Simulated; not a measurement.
**Run report: InH$_{2}$Cl$_{2}$O, geometry relaxation (part 1 of 2)**

System: InH$_{2}$Cl$_{2}$O, multiplicity 2.
Method: UKS r2SCAN-D4/def2-SVP.

The run did not end well. The input holds or restrains some coordinates. It belongs to a series of runs on one base structure; here: pulled along the bonds that form and break, towards end B.

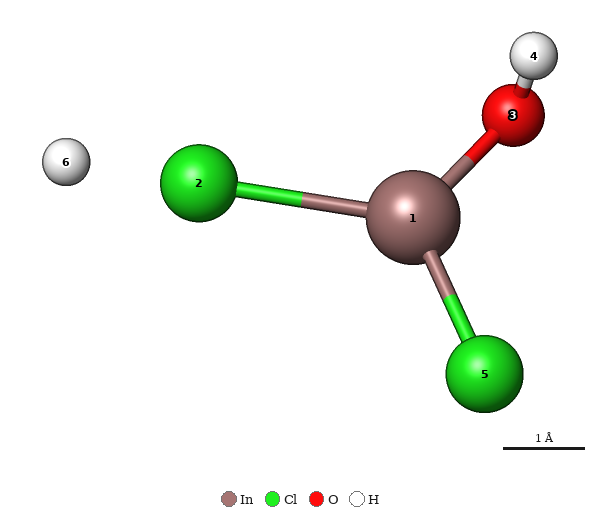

*The starting structure (ball-and-stick view, seen at a tilt; atoms are numbered from 1 in the order of the input). Sticks mark near contacts.*

Bond lengths as drawn: Cl–In 2.44 to 2.69 Å, H–O 1.01 Å and In–O 1.99 Å.

What the run reported:

| quantity | value |
| --- | --- |
| outcome | not converged |
| hardware | 4 threads of Intel Xeon @ 2.80GHz (Skylake/Cascade Lake), 24 GiB of memory available, shared host |
| wall time | 57 s (CPU time 3.5 min) |
| peak memory | 0.25 GiB |

What went wrong:

The run did not converge: “geometry relaxation did not converge after 25 steps: max|allowed force component| = 7.69e-1 eV/Å without the restraints, 5.92e-1 eV/Å with the forces of `relax.restrain` added, the figure compared with `relax.f_tol` (threshold 1.5e-1). Raise `relax.max_steps` over both its present limit and 25, loosen `relax.f_tol`, or start from a geometry closer to equilibrium …” Its last values are not results.

The input:
```yaml
crystal:
  periodic: [false, false, false]
  atoms:
    - { symbol: In, position_ang: [0.0, 0.0, 0.0] }
    - { symbol: Cl, position_ang: [0.0, 0.0, 2.69] }
    - { symbol: O, position_ang: [1.7233, 0.0, -0.995] }
    - { symbol: H, position_ang: [2.0232, -0.9519, -1.1499] }
    - { symbol: Cl, position_ang: [-2.113, 0.0, -1.22] }
    - { symbol: H, position_ang: [0.0, 0.0, 4.36] }
magnetization:
  spin_polarized: true
  initial_magnetization: 1
basis:
  gaussian: { orbitals: def2-SVP }
hamiltonian:
  xc: r2scan
  dispersion: d4
relax:
  f_tol: 0.15
  max_steps: 25
  restrain:
    - { distance: [1, 5], at: 1.37, k: 30.0 }
    - { distance: [0, 1], at: 3.64, k: 30.0 }
output:
  orbitals: {}
```

Command:
```bash
dft run input.yaml --threads 4 --pin off --max-ram 5120MiB --backend cpu --events-out ev --progress --plain --runs-dir out
```

Output:
```
The last accepted step is kept in [file] (removed where the run ends without a failure and the disk answers)
Engine: dft, x86_64-unknown-linux-gnu
Functional definition: r2SCAN
  parameter k0 = 0.174
  parameter k1 = 0.065
  parameter a1 = 4.9479
  exchange = r2scan_x(k0 = k0, k1 = k1, a1 = a1)
  correlation = r2scan_c
965 factors; their error is unknown
mean field evaluation 1: about -32281.5058 eV, gradient 4.2e1 eV
mean field evaluation 2: about -32141.0317 eV, gradient 1.3e2 eV
mean field evaluation 4: about -32287.4985 eV, gradient 1.4e1 eV
mean field evaluation 8: about -32288.7725 eV, gradient 3.9e-1 eV
mean field evaluation 16: about -32288.7405 eV, gradient 1.3e-3 eV
mean field -32288.74052978 eV, -1186.5893283750 hartree, gradient 5.8e-5 eV, S^2 0.771549; 0 other end points of the search recorded, 0 dependent functions left out
the calculation of the forces begins
reference -32288.74055067 eV, -1186.5893291429 hartree; 33, 32 occupied and 53, 54 virtual orbitals, 965 factors
relax step   1: F+E_penalty+E_count = -32288.77136089 eV  Δ(F+E_penalty+E_count) = +0.000e0 eV  max|allowed force component| = 1.859e0 eV/Å  E_restraint = 14.88750000 eV  max|allowed force component, restraints' pulls added| = 3.905e1 eV/Å  Δτ_max = 0.0000 Å  (34 SCF iters, accepted)
  distance Cl 1 - H 5 = 1.6700 Å
  distance In 0 - Cl 1 = 2.6900 Å
these checks for a lower state are left out or cut short: starts, cluster_reference, orbital_swaps, neighbouring_geometries, increment
965 factors; their error is unknown
mean field -32289.22855362 eV, -1186.6072629203 hartree, gradient 1.6e-5 eV, S^2 0.756115; 0 other end points of the search recorded, 0 dependent functions left out
[... from here on the field's lines of each further geometry are left out, up to the last ...]
relax step   2: F+E_penalty+E_count = -32289.25932583 eV  Δ(F+E_penalty+E_count) = -4.880e-1 eV  max|allowed force component| = 2.781e0 eV/Å  E_restraint = 5.37500794 eV  max|allowed force component, restraints' pulls added| = 2.307e1 eV/Å  Δτ_max = 0.1949 Å  (41 SCF iters, accepted)
relax step   3: F+E_penalty+E_count = -32289.46382291 eV  Δ(F+E_penalty+E_count) = -2.045e-1 eV  max|allowed force component| = 1.682e0 eV/Å  E_restraint = 1.09022472 eV  max|allowed force component, restraints' pulls added| = 5.778e0 eV/Å  Δτ_max = 0.1947 Å  (39 SCF iters, accepted)
relax step   4: F+E_penalty+E_count = -32289.61298266 eV  Δ(F+E_penalty+E_count) = -1.492e-1 eV  max|allowed force component| = 1.084e0 eV/Å  E_restraint = 0.03624620 eV  max|allowed force component, restraints' pulls added| = 5.697e-1 eV/Å  Δτ_max = 0.1997 Å  (35 SCF iters, accepted)
relax step   5: F+E_penalty+E_count = -32289.70282344 eV  Δ(F+E_penalty+E_count) = -8.984e-2 eV  max|allowed force component| = 1.149e0 eV/Å  E_restraint = 0.02714690 eV  max|allowed force component, restraints' pulls added| = 3.730e-1 eV/Å  Δτ_max = 0.1835 Å  (40 SCF iters, accepted)
relax step   6: F+E_penalty+E_count = -32289.67898021 eV  Δ(F+E_penalty+E_count) = +2.384e-2 eV  max|allowed force component| = 1.784e0 eV/Å  E_restraint = 0.02281346 eV  max|allowed force component, restraints' pulls added| = 1.784e0 eV/Å  Δτ_max = 0.1989 Å  (40 SCF iters, rejected (line search))
relax step   7: F+E_penalty+E_count = -32289.73491333 eV  Δ(F+E_penalty+E_count) = -3.209e-2 eV  max|allowed force component| = 1.160e0 eV/Å  E_restraint = 0.02428998 eV  max|allowed force component, restraints' pulls added| = 3.347e-1 eV/Å  Δτ_max = 0.0994 Å  (35 SCF iters, accepted)
relax step   8: F+E_penalty+E_count = -32289.74959349 eV  Δ(F+E_penalty+E_count) = -1.468e-2 eV  max|allowed force component| = 1.159e0 eV/Å  E_restraint = 0.02394501 eV  max|allowed force component, restraints' pulls added| = 9.444e-1 eV/Å  Δτ_max = 0.0984 Å  (34 SCF iters, accepted)
relax step   9: F+E_penalty+E_count = -32289.79068265 eV  Δ(F+E_penalty+E_count) = -4.109e-2 eV  max|allowed force component| = 1.192e0 eV/Å  E_restraint = 0.02254697 eV  max|allowed force component, restraints' pulls added| = 2.741e-1 eV/Å  Δτ_max = 0.1500 Å  (35 SCF iters, accepted)
relax step  10: F+E_penalty+E_count = -32289.81218490 eV  Δ(F+E_penalty+E_count) = -2.150e-2 eV  max|allowed force component| = 1.211e0 eV/Å  E_restraint = 0.02095186 eV  max|allowed force component, restraints' pulls added| = 2.378e-1 eV/Å  Δτ_max = 0.2000 Å  (40 SCF iters, accepted)
relax step  11: F+E_penalty+E_count = -32289.83330567 eV  Δ(F+E_penalty+E_count) = -2.112e-2 eV  max|allowed force component| = 9.198e-1 eV/Å  E_restraint = 0.03326474 eV  max|allowed force component, restraints' pulls added| = 3.745e-1 eV/Å  Δτ_max = 0.1430 Å  (33 SCF iters, accepted)
relax step  12: F+E_penalty+E_count = -32289.83373495 eV  Δ(F+E_penalty+E_count) = -4.293e-4 eV  max|allowed force component| = 9.145e-1 eV/Å  E_restraint = 0.03353477 eV  max|allowed force component, restraints' pulls added| = 3.835e-1 eV/Å  Δτ_max = 0.0028 Å  (29 SCF iters, accepted)
relax step  13: F+E_penalty+E_count = -32289.83474672 eV  Δ(F+E_penalty+E_count) = -1.012e-3 eV  max|allowed force component| = 9.039e-1 eV/Å  E_restraint = 0.03405871 eV  max|allowed force component, restraints' pulls added| = 4.002e-1 eV/Å  Δτ_max = 0.0075 Å  (37 SCF iters, accepted)
relax step  14: F+E_penalty+E_count = -32289.83562396 eV  Δ(F+E_penalty+E_count) = -8.772e-4 eV  max|allowed force component| = 8.960e-1 eV/Å  E_restraint = 0.03443212 eV  max|allowed force component, restraints' pulls added| = 4.113e-1 eV/Å  Δτ_max = 0.0072 Å  (36 SCF iters, accepted)
relax step  15: F+E_penalty+E_count = -32289.83637340 eV  Δ(F+E_penalty+E_count) = -7.494e-4 eV  max|allowed force component| = 8.899e-1 eV/Å  E_restraint = 0.03470599 eV  max|allowed force component, restraints' pulls added| = 4.189e-1 eV/Å  Δτ_max = 0.0065 Å  (37 SCF iters, accepted)
relax step  16: F+E_penalty+E_count = -32289.83765752 eV  Δ(F+E_penalty+E_count) = -1.284e-3 eV  max|allowed force component| = 8.823e-1 eV/Å  E_restraint = 0.03500728 eV  max|allowed force component, restraints' pulls added| = 4.257e-1 eV/Å  Δτ_max = 0.0122 Å  (36 SCF iters, accepted)
relax step  17: F+E_penalty+E_count = -32289.83889766 eV  Δ(F+E_penalty+E_count) = -1.240e-3 eV  max|allowed force component| = 8.779e-1 eV/Å  E_restraint = 0.03511308 eV  max|allowed force component, restraints' pulls added| = 4.252e-1 eV/Å  Δτ_max = 0.0130 Å  (37 SCF iters, accepted)
relax step  18: F+E_penalty+E_count = -32289.84051225 eV  Δ(F+E_penalty+E_count) = -1.615e-3 eV  max|allowed force component| = 8.673e-1 eV/Å  E_restraint = 0.03557173 eV  max|allowed force component, restraints' pulls added| = 4.365e-1 eV/Å  Δτ_max = 0.0146 Å  (37 SCF iters, accepted)
relax step  19: F+E_penalty+E_count = -32289.84617317 eV  Δ(F+E_penalty+E_count) = -5.661e-3 eV  max|allowed force component| = 7.946e-1 eV/Å  E_restraint = 0.03939955 eV  max|allowed force component, restraints' pulls added| = 5.641e-1 eV/Å  Δτ_max = 0.0336 Å  (36 SCF iters, accepted)
relax step  20: F+E_penalty+E_count = -32289.84718565 eV  Δ(F+E_penalty+E_count) = -1.012e-3 eV  max|allowed force component| = 7.851e-1 eV/Å  E_restraint = 0.03985842 eV  max|allowed force component, restraints' pulls added| = 5.767e-1 eV/Å  Δτ_max = 0.0077 Å  (36 SCF iters, accepted)
relax step  21: F+E_penalty+E_count = -32289.84808058 eV  Δ(F+E_penalty+E_count) = -8.949e-4 eV  max|allowed force component| = 7.784e-1 eV/Å  E_restraint = 0.04016340 eV  max|allowed force component, restraints' pulls added| = 5.829e-1 eV/Å  Δτ_max = 0.0072 Å  (36 SCF iters, accepted)
relax step  22: F+E_penalty+E_count = -32289.84833778 eV  Δ(F+E_penalty+E_count) = -2.572e-4 eV  max|allowed force component| = 7.766e-1 eV/Å  E_restraint = 0.04024585 eV  max|allowed force component, restraints' pulls added| = 5.847e-1 eV/Å  Δτ_max = 0.0021 Å  (29 SCF iters, accepted)
relax step  23: F+E_penalty+E_count = -32289.84866942 eV  Δ(F+E_penalty+E_count) = -3.316e-4 eV  max|allowed force component| = 7.744e-1 eV/Å  E_restraint = 0.04035079 eV  max|allowed force component, restraints' pulls added| = 5.872e-1 eV/Å  Δτ_max = 0.0028 Å  (29 SCF iters, accepted)
the calculation of the forces begins
reference -32289.82037230 eV, -1186.6290118558 hartree; 33, 32 occupied and 53, 54 virtual orbitals, 965 factors
relax step  24: F+E_penalty+E_count = -32289.84906566 eV  Δ(F+E_penalty+E_count) = -3.962e-4 eV  max|allowed force component| = 7.716e-1 eV/Å  E_restraint = 0.04047870 eV  max|allowed force component, restraints' pulls added| = 5.903e-1 eV/Å  Δτ_max = 0.0034 Å  (29 SCF iters, accepted)
  distance Cl 1 - H 5 = 1.3181 Å
  distance In 0 - Cl 1 = 3.6390 Å
these checks for a lower state are left out or cut short: starts, cluster_reference, orbital_swaps, neighbouring_geometries, increment
965 factors; their error is unknown
mean field -32289.82069264 eV, -1186.6290236281 hartree, gradient 1.9e-5 eV, S^2 0.755423; 0 other end points of the search recorded, 0 dependent functions left out
the calculation of the forces begins
reference -32289.82071211 eV, -1186.6290243434 hartree; 33, 32 occupied and 53, 54 virtual orbitals, 965 factors
relax step  25: F+E_penalty+E_count = -32289.84941560 eV  Δ(F+E_penalty+E_count) = -3.499e-4 eV  max|allowed force component| = 7.695e-1 eV/Å  E_restraint = 0.04057599 eV  max|allowed force component, restraints' pulls added| = 5.924e-1 eV/Å  Δτ_max = 0.0031 Å  (29 SCF iters, accepted)
  distance Cl 1 - H 5 = 1.3180 Å
  distance In 0 - Cl 1 = 3.6390 Å
```

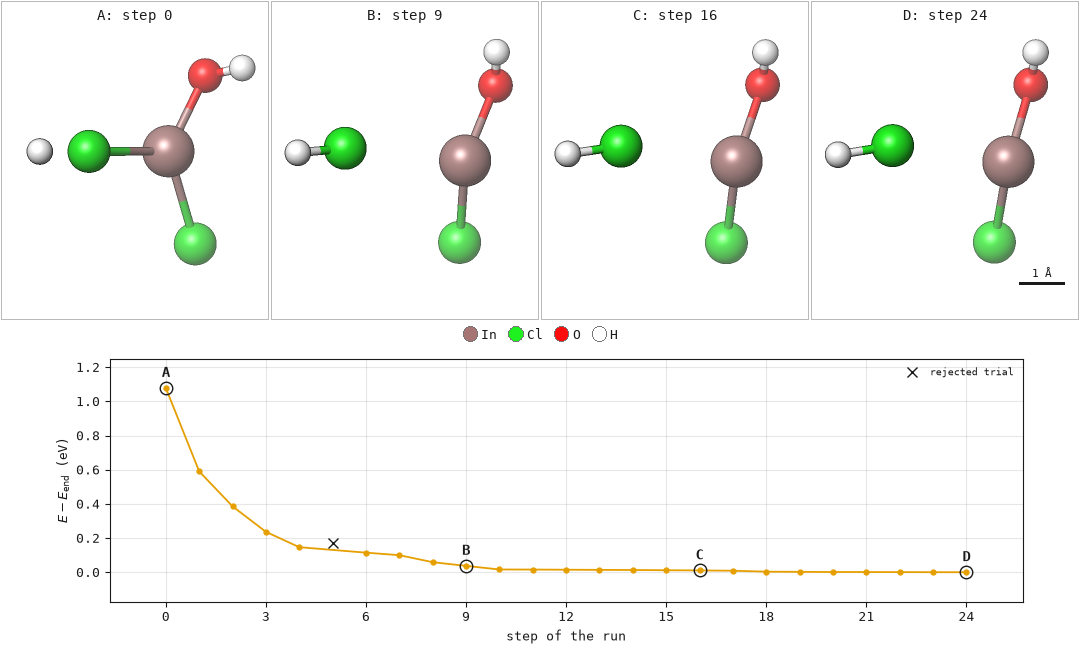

*Frames of the restrained relaxation (ball-and-stick view, seen at a tilt) above the curves, on which the letters mark them (the first geometry is step 0 here and step 1 in the log).*

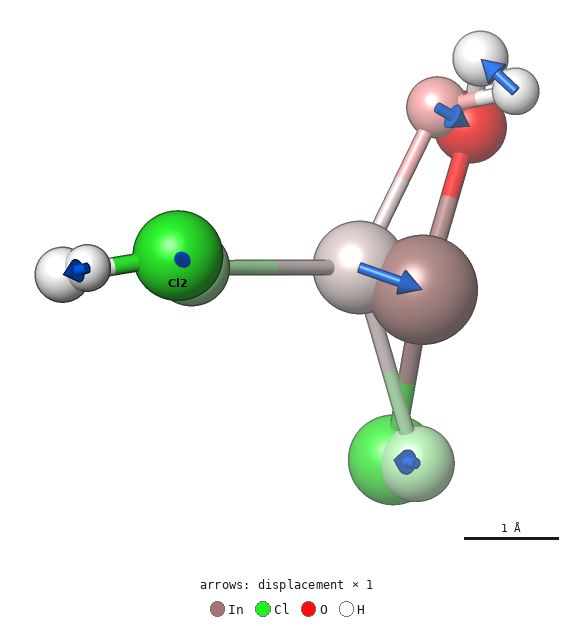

*Start (faint) and end (solid) with the displacements as blue arrows, at true length (ball-and-stick view, seen at a tilt). The two geometries are laid on each other by the best rigid fit.*

The relaxation stopped without meeting its thresholds, so the last structure isn't shown to be converged. The atom that moves furthest after the best rigid fit is In1 (0.73 Å). Largest moves by element: In 0.73 Å, Cl 0.66 Å, H 0.52 Å, O 0.45 Å. Among the contacts that change: In1–Cl2 2.690 → 3.639 Å, Cl2–H6 1.670 → 1.318 Å, In1–Cl5 2.440 → 2.385 Å, O3–H4 1.010 → 0.968 Å. Bonds break: In1–Cl2 (2.69 → 3.64 Å). Among the angles that change: O3–In1–Cl5 120.0° → 113.8°, In1–O3–H4 109.5° → 112.6°. After 24 geometry steps the energy has fallen by 1.078 eV. The largest force component goes from 1.9 to 0.77 eV/Å. The line search rejected the trial step at point 5 (counted from 0) and went back. (Atoms are counted from 1 in the order of the input.)
